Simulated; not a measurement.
# GeF₂: geometry relaxation (part 1 of 2)

- system: GeF₂ (R3m, 3 atoms in the cell)
- method: DFT, r2SCAN+rVV10, plane waves, PAW, no spin polarisation

The structure was built on a prototype by a generator. The geometry comes from this level: PBEsol.

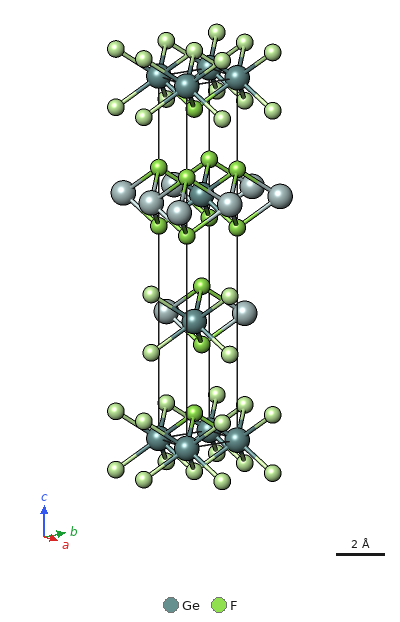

Figure 1. The structure as given in the input (ball-and-stick view of the cell 3 times as large as that of the calculation, set on its symmetry axes, seen slightly off an axis; neighbours outside the cell are drawn fainter). An atom can appear more than once, as a periodic image.

### The input
```yaml
crystal:
  lattice:
    - [1.6584170695, 0.9574875401, 5.0882208681]
    - [-1.6584170695, 0.9574875401, 5.0882208681]
    - [0.0, -1.9149750844, 5.0882208673]
  atoms:
    - { symbol: Ge, position: [0.9998717754, 0.9998717754, 0.9998717754] }
    - { symbol: F, position: [0.4134880436, 0.4134880436, 0.4134880436] }
    - { symbol: F, position: [0.252641181, 0.252641181, 0.252641181] }
kpoints:
  mp_grid: { grid: [8, 8, 8] }
hamiltonian:
  xc: r2scan
  dispersion: rvv10
scf:
  occupations: { method: fermi_dirac, width: 0.03 }
relax:
  f_tol: 0.01
  cell: {}
  max_steps: 120
output:
  write_density: true
  write_potential: true
  elf: true
  volumetric_format: npy
```

Launch command:
```bash
dft run input.yaml --threads 2 --pin off --max-ram 2211MiB --backend cpu --events-out ev --progress --plain --runs-dir out
```

### Output
```
basis.fft_grid_basis auto: the FFT boxes are laid along the combinations [[1, -1, 0], [0, 1, 0], [0, -1, 1]] of the cell's own vectors, 3.317, 5.437 and 3.317 Å long. The dense box has 30×45×30 points. Along the cell's own vectors, as sized, it would have 45×45×45, 2.25 times as many. Of the 6 symmetry operations that the crystal satisfies within crystal.symmetry.tolerance (time reversal apart; of a slab, those that keep its plane) the dense box along the cell's own vectors carries 6, and the one as laid loses 4 of those. basis.fft_grid_basis: typed keeps the cell's own vectors: state it where this run's energies or levels are differenced outside the engine with another run's, or held beside a run that keeps those vectors. Those combinations have planes normal to reciprocal vector 3, as the cell's own vectors have. Each planar average written beside output.write_density, output.write_potential has a row for each plane of the box: 30. The volumetric files lie along those combinations, not along the cell's own vectors: a cube or XSF file states them, and fields.json those of NumPy files.
Engine: dft, x86_64-unknown-linux-gnu
Pseudopotentials: kind: paw
Pseudopotential: Ge, paw, valence charge 14, recommended cutoff 500 eV (meta_gga), Ge.paw
Pseudopotential: F, paw, valence charge 7, recommended cutoff 500 eV (meta_gga), F.paw
Functional definition: r2SCAN+rVV10
  parameter k0 = 0.174
  parameter k1 = 0.065
  parameter a1 = 4.9479
  exchange = r2scan_x(k0 = k0, k1 = k1, a1 = a1)
  correlation = r2scan_c + rvv10(11.95, 0.0093)
Crystal: 3 atoms, lattice volume = 48.478 Å³
Basis set: ecut = 500 eV, 1213 PW (Γ), FFT grids on a1−a2, a2, −a2+a3, exchange–correlation on 120×180×120 points (64 copies of the dense FFT grid, shifted against one another)
Bands: 18, of which v1, the nominal top of the filled ones, is band 14 counted from 1 (13 counted from 0)
Symmetry: 6 space group operations
Space group: R3m (ITA 160), of the structure as read, at distance tolerance 3.6e-5 Å
k-points: 65 of 512 (time reversal used)
Non-local potential: Ge, projectors of the file, l = 0: 2, l = 1: 2, l = 2: 3, l = 3: 1
Non-local potential: F, projectors of the file, l = 0: 2, l = 1: 2, l = 2: 1
PAW form: soft (Blöchl's): semilocal exchange-correlation on the pseudo side does not see the compensation charge
rVV10 density: all electrons in the spheres
PAW frozen core: Ge, regenerated for the run's functional (the file was generated under x = pbe(κ = 0.804, μ = 0.2195149727645171), c = pbe(β = 0.06672455060314922))
PAW frozen core: F, regenerated for the run's functional (the file was generated under x = pbe(κ = 0.804, μ = 0.2195149727645171), c = pbe(β = 0.06672455060314922))
PAW one-centre angular grid: Ge, 590 points (default); XC on 160 Gauss nodes
PAW one-centre angular grid: F, 302 points (default); XC on 160 Gauss nodes
Initial density: superposition of atomic densities (neutral atoms: chi_scale 0, normalization atom), corrected by the library's trained network
Initial wavefunctions: pseudopotential atomic-orbital guess
Functional: x = r2scan, c = r2scan + rvv10(b = 11.95, C = 0.0093); τ floored in thin density (d = 2e-4 eV/Å³)
SCF iter   1: F=—  HF=-5919.593249 eV  |F-HF|=—  |Δ(HF+E_count)|=         —  Δρ=8.69e-3  dr2=3.97e-2  dr2_τ=5.25e-2  ethr=1.77e-3  ⟨swp⟩=6.0  Hψ=5854  notcnv=0
preconditioner: auto → none  [insulator: Δε(μ)=3.092 eV  Ē_g=21.140 eV  σ=0.030 eV  W_gap=1.00  n_scr=16 (ndim 8)  ℏωp=28.2 eV  f_vac=0.227  D(μ)=0.00/eV (n_scr^D=0)  ε∞_Penn≈2.8]
SCF iter   2: F=—  HF=-5919.629630 eV  |F-HF|=—  |Δ(HF+E_count)|=   3.64e-2  Δρ=6.41e-3  dr2=7.50e-3  dr2_τ=1.64e-3  ethr=1.42e-4  ⟨swp⟩=3.0  Hψ=2954  notcnv=0
SCF iter   3: F=—  HF=-5919.628661 eV  |F-HF|=—  |Δ(HF+E_count)|=   9.70e-4  Δρ=1.98e-3  dr2=1.43e-3  dr2_τ=1.37e-4  ethr=2.68e-5  ⟨swp⟩=2.0  Hψ=1985  notcnv=0
SCF iter   4: F=—  HF=-5919.628644 eV  |F-HF|=—  |Δ(HF+E_count)|=   1.66e-5  Δρ=9.08e-4  dr2=1.97e-4  dr2_τ=2.76e-5  ethr=5.09e-6  ⟨swp⟩=2.7  Hψ=2120  notcnv=0
SCF iter   5: F=—  HF=-5919.628649 eV  |F-HF|=—  |Δ(HF+E_count)|=   5.22e-6  Δρ=3.83e-4  dr2=4.84e-5  dr2_τ=5.18e-6  ethr=7.04e-7  ⟨swp⟩=2.0  Hψ=2064  notcnv=0
SCF iter   6: F=—  HF=-5919.628641 eV  |F-HF|=—  |Δ(HF+E_count)|=   8.18e-6  Δρ=1.09e-4  dr2=3.06e-6  dr2_τ=4.13e-7  ethr=1.73e-7  ⟨swp⟩=3.0  Hψ=1941  notcnv=0
SCF iter   7: F=—  HF=-5919.628642 eV  |F-HF|=—  |Δ(HF+E_count)|=   1.14e-6  Δρ=3.85e-5  dr2=5.09e-7  dr2_τ=2.79e-8  ethr=1.09e-8  ⟨swp⟩=2.4  Hψ=1797  notcnv=0
SCF iter   8: F=-5919.628642 eV  HF=-5919.628642 eV  |F-HF|=3.85e-9  |Δ(HF+E_count)|=   9.57e-8  Δρ=4.62e-6  dr2=4.90e-9  dr2_τ=5.08e-10  ethr=3.57e-10  ⟨swp⟩=8.1  Hψ=6929  notcnv=0
SCF 1 converged in 8 iterations: F = -5919.628642 eV  dr2 = 4.90e-9
  greatest PAW one-centre occupation: 0.998 electrons in one spin orbital (limit 2), on the Ge atom at site 0 (counted from 0), in its partial waves of l = 2
relax step   1: F+E_penalty+E_count = -5919.62864230 eV  Δ(F+E_penalty+E_count) = +0.000e0 eV  max|allowed force component| = 7.529e-2 eV/Å  Δτ_max = 0.0000 Å  P = -0.219 GPa  Ω = 48.478 Å³  (8 SCF iters, dr2 threshold 1.00e-7 eV, accepted)
Crystal: 3 atoms, lattice volume = 46.567 Å³
Basis set: ecut = 500 eV, 1187 PW (Γ), FFT grids on a1−a2, a2, −a2+a3, exchange–correlation on 120×180×120 points (64 copies of the dense FFT grid, shifted against one another)
rVV10 density: all electrons in the spheres
Initial density: handed on by an earlier stage of this run
Initial wavefunctions: those handed on with the density
iter 1 solved again at ethr=6.33e-5 eV; its pass at ethr=3.10e-3 eV (dr2=1.77e-2 eV) is discarded
SCF iter   1: F=—  HF=-5919.900511 eV  |F-HF|=—  |Δ(HF+E_count)|=         —  Δρ=8.83e-3  dr2=1.78e-2  dr2_τ=3.70e-1  ethr=6.33e-5  ⟨swp⟩=1.2  Hψ=7261  notcnv=0
preconditioner: auto → none  [insulator: Δε(μ)=2.924 eV  Ē_g=21.030 eV  σ=0.030 eV  W_gap=1.00  n_scr=14 (ndim 8)  ℏωp=28.8 eV  f_vac=0.193  D(μ)=0.00/eV (n_scr^D=0)  ε∞_Penn≈2.9]
SCF iter   2: F=—  HF=-5919.650246 eV  |F-HF|=—  |Δ(HF+E_count)|=   2.50e-1  Δρ=4.53e-3  dr2=5.42e-3  dr2_τ=6.27e-4  ethr=6.33e-5  ⟨swp⟩=3.9  Hψ=2325  notcnv=0
SCF iter   3: F=—  HF=-5919.649246 eV  |F-HF|=—  |Δ(HF+E_count)|=   1.00e-3  Δρ=1.96e-3  dr2=5.47e-4  dr2_τ=1.24e-4  ethr=1.93e-5  ⟨swp⟩=2.0  Hψ=1957  notcnv=0
SCF iter   4: F=—  HF=-5919.649346 eV  |F-HF|=—  |Δ(HF+E_count)|=   1.00e-4  Δρ=5.90e-4  dr2=3.57e-5  dr2_τ=1.12e-5  ethr=1.95e-6  ⟨swp⟩=2.6  Hψ=2021  notcnv=0
SCF iter   5: F=—  HF=-5919.649387 eV  |F-HF|=—  |Δ(HF+E_count)|=   4.05e-5  Δρ=1.54e-4  dr2=4.89e-6  dr2_τ=8.77e-7  ethr=1.27e-7  ⟨swp⟩=2.0  Hψ=2079  notcnv=0
SCF iter   6: F=—  HF=-5919.649388 eV  |F-HF|=—  |Δ(HF+E_count)|=   1.37e-6  Δρ=7.22e-5  dr2=2.10e-6  dr2_τ=1.60e-7  ethr=1.75e-8  ⟨swp⟩=2.0  Hψ=2080  notcnv=0
SCF iter   7: F=-5919.649388 eV  HF=-5919.649388 eV  |F-HF|=2.85e-9  |Δ(HF+E_count)|=   3.89e-7  Δρ=1.70e-5  dr2=8.73e-8  dr2_τ=1.34e-8  ethr=1.07e-9  ⟨swp⟩=6.5  Hψ=7279  notcnv=0
SCF 2 converged in 7 iterations: F = -5919.649388 eV  dr2 = 8.73e-8
relax step   2: F+E_penalty+E_count = -5919.64938753 eV  Δ(F+E_penalty+E_count) = -2.075e-2 eV  max|allowed force component| = 1.387e-2 eV/Å  Δτ_max = 0.0553 Å  P = -0.349 GPa  Ω = 46.567 Å³  energy of the carried Pulay correction = +1.340e-3 eV  (7 SCF iters, dr2 threshold 3.00e-7 eV, accepted)
Crystal: 3 atoms, lattice volume = 44.687 Å³
Basis set: ecut = 500 eV, 1121 PW (Γ), FFT grids on a1−a2, a2, −a2+a3, exchange–correlation on 120×180×120 points (64 copies of the dense FFT grid, shifted against one another)
rVV10 density: all electrons in the spheres
iter 1 solved again at ethr=4.11e-5 eV; its pass at ethr=3.10e-3 eV (dr2=1.15e-2 eV) is discarded
SCF iter   1: F=—  HF=-5919.867133 eV  |F-HF|=—  |Δ(HF+E_count)|=         —  Δρ=7.62e-3  dr2=1.18e-2  dr2_τ=2.52e-1  ethr=4.11e-5  ⟨swp⟩=1.4  Hψ=7055  notcnv=0
preconditioner: auto → none  [insulator: Δε(μ)=2.997 eV  Ē_g=21.116 eV  σ=0.030 eV  W_gap=1.00  n_scr=14 (ndim 8)  ℏωp=29.4 eV  f_vac=0.146  D(μ)=0.00/eV (n_scr^D=0)  ε∞_Penn≈2.9]
SCF iter   2: F=—  HF=-5919.670673 eV  |F-HF|=—  |Δ(HF+E_count)|=   1.96e-1  Δρ=4.08e-3  dr2=3.70e-3  dr2_τ=4.23e-4  ethr=4.11e-5  ⟨swp⟩=3.7  Hψ=2477  notcnv=0
SCF iter   3: F=—  HF=-5919.670122 eV  |F-HF|=—  |Δ(HF+E_count)|=   5.50e-4  Δρ=1.95e-3  dr2=5.30e-4  dr2_τ=1.08e-4  ethr=1.32e-5  ⟨swp⟩=2.0  Hψ=2012  notcnv=0
SCF iter   4: F=—  HF=-5919.670177 eV  |F-HF|=—  |Δ(HF+E_count)|=   5.41e-5  Δρ=7.53e-4  dr2=7.58e-5  dr2_τ=1.56e-5  ethr=1.89e-6  ⟨swp⟩=2.0  Hψ=1618  notcnv=0
SCF iter   5: F=—  HF=-5919.670201 eV  |F-HF|=—  |Δ(HF+E_count)|=   2.49e-5  Δρ=2.40e-4  dr2=1.17e-5  dr2_τ=1.74e-6  ethr=2.71e-7  ⟨swp⟩=2.9  Hψ=2074  notcnv=0
SCF iter   6: F=—  HF=-5919.670204 eV  |F-HF|=—  |Δ(HF+E_count)|=   2.15e-6  Δρ=1.02e-4  dr2=3.32e-6  dr2_τ=3.41e-7  ethr=4.17e-8  ⟨swp⟩=2.0  Hψ=1584  notcnv=0
SCF iter   7: F=-5919.670203 eV  HF=-5919.670203 eV  |F-HF|=4.51e-8  |Δ(HF+E_count)|=   4.14e-7  Δρ=2.40e-5  dr2=1.02e-7  dr2_τ=2.50e-8  ethr=1.07e-9  ⟨swp⟩=6.1  Hψ=7634  notcnv=0
SCF 3 converged in 7 iterations: F = -5919.670203 eV  dr2 = 1.02e-7
relax step   3: F+E_penalty+E_count = -5919.67020324 eV  Δ(F+E_penalty+E_count) = -2.082e-2 eV  max|allowed force component| = 1.421e-1 eV/Å  Δτ_max = 0.0451 Å  P = +0.293 GPa  Ω = 44.687 Å³  energy of the carried Pulay correction = +2.751e-3 eV  (7 SCF iters, dr2 threshold 3.00e-7 eV, accepted)
Crystal: 3 atoms, lattice volume = 42.480 Å³
Basis set: ecut = 500 eV, 1061 PW (Γ), FFT grids on a1−a2, a2, −a2+a3, exchange–correlation on 120×180×120 points (64 copies of the dense FFT grid, shifted against one another)
rVV10 density: all electrons in the spheres
iter 1 solved again at ethr=7.90e-5 eV; its pass at ethr=3.10e-3 eV (dr2=2.21e-2 eV) is discarded
SCF iter   1: F=—  HF=-5919.969610 eV  |F-HF|=—  |Δ(HF+E_count)|=         —  Δρ=1.12e-2  dr2=2.31e-2  dr2_τ=5.49e-1  ethr=7.90e-5  ⟨swp⟩=1.2  Hψ=7029  notcnv=0
preconditioner: auto → none  [insulator: Δε(μ)=2.960 eV  Ē_g=21.189 eV  σ=0.030 eV  W_gap=1.00  n_scr=14 (ndim 8)  ℏωp=30.1 eV  f_vac=0.103  D(μ)=0.00/eV (n_scr^D=0)  ε∞_Penn≈3.0]
SCF iter   2: F=—  HF=-5919.679827 eV  |F-HF|=—  |Δ(HF+E_count)|=   2.90e-1  Δρ=5.59e-3  dr2=7.01e-3  dr2_τ=8.14e-4  ethr=7.90e-5  ⟨swp⟩=3.7  Hψ=2320  notcnv=0
SCF iter   3: F=—  HF=-5919.678621 eV  |F-HF|=—  |Δ(HF+E_count)|=   1.21e-3  Δρ=2.52e-3  dr2=8.14e-4  dr2_τ=1.83e-4  ethr=2.50e-5  ⟨swp⟩=2.2  Hψ=2133  notcnv=0
SCF iter   4: F=—  HF=-5919.678753 eV  |F-HF|=—  |Δ(HF+E_count)|=   1.32e-4  Δρ=8.84e-4  dr2=7.78e-5  dr2_τ=1.93e-5  ethr=2.91e-6  ⟨swp⟩=2.0  Hψ=1891  notcnv=0
SCF iter   5: F=—  HF=-5919.678814 eV  |F-HF|=—  |Δ(HF+E_count)|=   6.15e-5  Δρ=3.79e-4  dr2=3.90e-5  dr2_τ=3.83e-6  ethr=2.78e-7  ⟨swp⟩=2.4  Hψ=1895  notcnv=0
SCF iter   6: F=—  HF=-5919.678811 eV  |F-HF|=—  |Δ(HF+E_count)|=   3.26e-6  Δρ=1.06e-4  dr2=3.06e-6  dr2_τ=4.86e-7  ethr=1.39e-7  ⟨swp⟩=2.1  Hψ=1559  notcnv=0
SCF iter   7: F=-5919.678811 eV  HF=-5919.678811 eV  |F-HF|=8.31e-9  |Δ(HF+E_count)|=   2.00e-7  Δρ=2.71e-5  dr2=1.35e-7  dr2_τ=2.40e-8  ethr=1.07e-9  ⟨swp⟩=6.5  Hψ=7752  notcnv=0
SCF 4 converged in 7 iterations: F = -5919.678811 eV  dr2 = 1.35e-7
relax step   4: F+E_penalty+E_count = -5919.67881086 eV  Δ(F+E_penalty+E_count) = -8.608e-3 eV  max|allowed force component| = 4.617e-2 eV/Å  Δτ_max = 0.0751 Å  P = +0.844 GPa  Ω = 42.480 Å³  energy of the carried Pulay correction = +4.540e-3 eV  (7 SCF iters, dr2 threshold 3.00e-7 eV, accepted)
Crystal: 3 atoms, lattice volume = 44.063 Å³
Basis set: ecut = 500 eV, 1133 PW (Γ), FFT grids on a1−a2, a2, −a2+a3, exchange–correlation on 120×180×120 points (64 copies of the dense FFT grid, shifted against one another)
rVV10 density: all electrons in the spheres
iter 1 solved again at ethr=6.40e-5 eV; its pass at ethr=3.10e-3 eV (dr2=1.79e-2 eV) is discarded
SCF iter   1: F=—  HF=-5919.631181 eV  |F-HF|=—  |Δ(HF+E_count)|=         —  Δρ=5.45e-3  dr2=1.87e-2  dr2_τ=2.79e-2  ethr=6.40e-5  ⟨swp⟩=1.0  Hψ=7024  notcnv=0
preconditioner: auto → none  [insulator: Δε(μ)=3.117 eV  Ē_g=20.877 eV  σ=0.030 eV  W_gap=1.00  n_scr=14 (ndim 8)  ℏωp=29.6 eV  f_vac=0.126  D(μ)=0.00/eV (n_scr^D=0)  ε∞_Penn≈3.0]
SCF iter   2: F=—  HF=-5919.674411 eV  |F-HF|=—  |Δ(HF+E_count)|=   4.32e-2  Δρ=6.06e-3  dr2=1.05e-2  dr2_τ=1.02e-3  ethr=6.40e-5  ⟨swp⟩=4.0  Hψ=2601  notcnv=0
SCF iter   3: F=—  HF=-5919.671684 eV  |F-HF|=—  |Δ(HF+E_count)|=   2.73e-3  Δρ=1.03e-3  dr2=3.02e-4  dr2_τ=2.78e-5  ethr=3.76e-5  ⟨swp⟩=2.4  Hψ=2313  notcnv=0
SCF iter   4: F=—  HF=-5919.671637 eV  |F-HF|=—  |Δ(HF+E_count)|=   4.71e-5  Δρ=3.39e-4  dr2=3.51e-5  dr2_τ=3.18e-6  ethr=1.08e-6  ⟨swp⟩=2.1  Hψ=1789  notcnv=0
SCF iter   5: F=—  HF=-5919.671638 eV  |F-HF|=—  |Δ(HF+E_count)|=   1.42e-6  Δρ=2.30e-4  dr2=1.71e-5  dr2_τ=1.54e-6  ethr=1.25e-7  ⟨swp⟩=3.0  Hψ=2080  notcnv=0
SCF iter   6: F=—  HF=-5919.671635 eV  |F-HF|=—  |Δ(HF+E_count)|=   3.10e-6  Δρ=5.44e-5  dr2=5.77e-7  dr2_τ=9.31e-8  ethr=6.12e-8  ⟨swp⟩=2.1  Hψ=1498  notcnv=0
SCF iter   7: F=-5919.671635 eV  HF=-5919.671635 eV  |F-HF|=2.32e-8  |Δ(HF+E_count)|=   3.33e-7  Δρ=1.63e-5  dr2=4.51e-8  dr2_τ=6.05e-9  ethr=1.07e-9  ⟨swp⟩=8.0  Hψ=7350  notcnv=0
SCF 5 converged in 7 iterations: F = -5919.671635 eV  dr2 = 4.51e-8
relax step   5: F+E_penalty+E_count = -5919.67163535 eV  Δ(F+E_penalty+E_count) = +7.176e-3 eV  max|allowed force component| = 5.161e-2 eV/Å  Δτ_max = 0.0153 Å  P = -1.754 GPa  Ω = 44.063 Å³  energy of the carried Pulay correction = +3.242e-3 eV  (7 SCF iters, dr2 threshold 3.00e-7 eV, rejected (line search))
Crystal: 3 atoms, lattice volume = 43.235 Å³
Basis set: ecut = 500 eV, 1085 PW (Γ), FFT grids on a1−a2, a2, −a2+a3, exchange–correlation on 120×180×120 points (64 copies of the dense FFT grid, shifted against one another)
rVV10 density: all electrons in the spheres
iter 1 solved again at ethr=2.32e-5 eV; its pass at ethr=3.10e-3 eV (dr2=6.49e-3 eV) is discarded
SCF iter   1: F=—  HF=-5919.670879 eV  |F-HF|=—  |Δ(HF+E_count)|=         —  Δρ=3.25e-3  dr2=6.75e-3  dr2_τ=1.00e-2  ethr=2.32e-5  ⟨swp⟩=1.2  Hψ=6980  notcnv=0
preconditioner: auto → none  [insulator: Δε(μ)=3.013 eV  Ē_g=21.134 eV  σ=0.030 eV  W_gap=1.00  n_scr=14 (ndim 8)  ℏωp=29.9 eV  f_vac=0.115  D(μ)=0.00/eV (n_scr^D=0)  ε∞_Penn≈3.0]
SCF iter   2: F=—  HF=-5919.680840 eV  |F-HF|=—  |Δ(HF+E_count)|=   9.96e-3  Δρ=3.54e-3  dr2=3.41e-3  dr2_τ=3.45e-4  ethr=2.32e-5  ⟨swp⟩=3.3  Hψ=2262  notcnv=0
SCF iter   3: F=—  HF=-5919.679946 eV  |F-HF|=—  |Δ(HF+E_count)|=   8.94e-4  Δρ=6.80e-4  dr2=9.28e-5  dr2_τ=1.21e-5  ethr=1.22e-5  ⟨swp⟩=2.0  Hψ=1811  notcnv=0
SCF iter   4: F=—  HF=-5919.679947 eV  |F-HF|=—  |Δ(HF+E_count)|=   1.28e-6  Δρ=2.24e-4  dr2=1.26e-5  dr2_τ=1.45e-6  ethr=3.31e-7  ⟨swp⟩=2.0  Hψ=1739  notcnv=0
SCF iter   5: F=—  HF=-5919.679951 eV  |F-HF|=—  |Δ(HF+E_count)|=   3.51e-6  Δρ=1.59e-4  dr2=8.02e-6  dr2_τ=7.32e-7  ethr=4.52e-8  ⟨swp⟩=2.5  Hψ=1915  notcnv=0
SCF iter   6: F=—  HF=-5919.679949 eV  |F-HF|=—  |Δ(HF+E_count)|=   1.90e-6  Δρ=2.91e-5  dr2=1.34e-7  dr2_τ=2.89e-8  ethr=2.86e-8  ⟨swp⟩=2.1  Hψ=1474  notcnv=0
SCF iter   7: F=—  HF=-5919.679949 eV  |F-HF|=—  |Δ(HF+E_count)|=   2.96e-7  Δρ=8.26e-6  dr2=1.06e-8  dr2_τ=1.79e-9  ethr=4.78e-10  ⟨swp⟩=2.0  Hψ=1624  notcnv=0
SCF iter   8: F=—  HF=-5919.679949 eV  |F-HF|=—  |Δ(HF+E_count)|=   8.75e-9  Δρ=1.16e-6  dr2=2.04e-10  dr2_τ=5.00e-11  ethr=3.78e-11  ⟨swp⟩=2.0  Hψ=2080  notcnv=0
SCF iter   9: F=—  HF=-5919.679949 eV  |F-HF|=—  |Δ(HF+E_count)|=  5.09e-11  Δρ=5.04e-7  dr2=6.53e-11  dr2_τ=4.49e-12  ethr=1.00e-12  ⟨swp⟩=6.0  Hψ=5272  notcnv=0
SCF iter  10: F=-5919.679949 eV  HF=-5919.679949 eV  |F-HF|=4.55e-12  |Δ(HF+E_count)|=  1.00e-11  Δρ=5.28e-8  dr2=1.00e-12  dr2_τ=8.98e-14  ethr=1.00e-12  ⟨swp⟩=5.0  Hψ=4892  notcnv=0
SCF 6 converged in 10 iterations: F = -5919.679949 eV  dr2 = 1.00e-12
relax step   6: F+E_penalty+E_count = -5919.67994893 eV  Δ(F+E_penalty+E_count) = -1.138e-3 eV  max|allowed force component| = 1.448e-2 eV/Å  Δτ_max = 0.0148 Å  P = -0.065 GPa  Ω = 43.235 Å³  energy of the carried Pulay correction = +3.911e-3 eV  (10 SCF iters, accepted)
Crystal: 3 atoms, lattice volume = 43.192 Å³
rVV10 density: all electrons in the spheres
iter 1 solved again at ethr=4.04e-8 eV; its pass at ethr=3.10e-3 eV (dr2=1.13e-5 eV) is discarded
SCF iter   1: F=—  HF=-5919.679962 eV  |F-HF|=—  |Δ(HF+E_count)|=         —  Δρ=1.91e-4  dr2=1.02e-5  dr2_τ=5.41e-5  ethr=4.04e-8  ⟨swp⟩=2.0  Hψ=6544  notcnv=0
preconditioner: auto → none  [insulator: Δε(μ)=3.047 eV  Ē_g=21.103 eV  σ=0.030 eV  W_gap=1.00  n_scr=14 (ndim 8)  ℏωp=29.9 eV  f_vac=0.117  D(μ)=0.00/eV (n_scr^D=0)  ε∞_Penn≈3.0]
SCF iter   2: F=—  HF=-5919.680006 eV  |F-HF|=—  |Δ(HF+E_count)|=   4.43e-5  Δρ=1.24e-4  dr2=3.59e-6  dr2_τ=3.39e-7  ethr=3.65e-8  ⟨swp⟩=2.0  Hψ=2079  notcnv=0
SCF iter   3: F=—  HF=-5919.680005 eV  |F-HF|=—  |Δ(HF+E_count)|=   6.81e-7  Δρ=5.05e-5  dr2=5.76e-7  dr2_τ=5.74e-8  ethr=1.28e-8  ⟨swp⟩=2.0  Hψ=1698  notcnv=0
SCF iter   4: F=—  HF=-5919.680005 eV  |F-HF|=—  |Δ(HF+E_count)|=   4.12e-8  Δρ=2.36e-5  dr2=1.19e-7  dr2_τ=1.22e-8  ethr=2.06e-9  ⟨swp⟩=2.8  Hψ=1612  notcnv=0
SCF iter   5: F=-5919.680005 eV  HF=-5919.680005 eV  |F-HF|=5.62e-9  |Δ(HF+E_count)|=   1.77e-9  Δρ=8.92e-6  dr2=1.55e-8  dr2_τ=2.56e-9  ethr=1.27e-10  ⟨swp⟩=7.1  Hψ=6656  notcnv=0
SCF 7 converged in 5 iterations: F = -5919.680005 eV  dr2 = 1.55e-8
```

Time and hardware: the r2SCAN+rVV10 relaxation behind this (3 atoms in its input) took 1.8 min (wall time) on 2 threads of Intel Xeon Platinum 8259CL (Skylake/Cascade Lake), with a peak memory of 0.68 GiB. The host was shared with other jobs. The program was a development build.
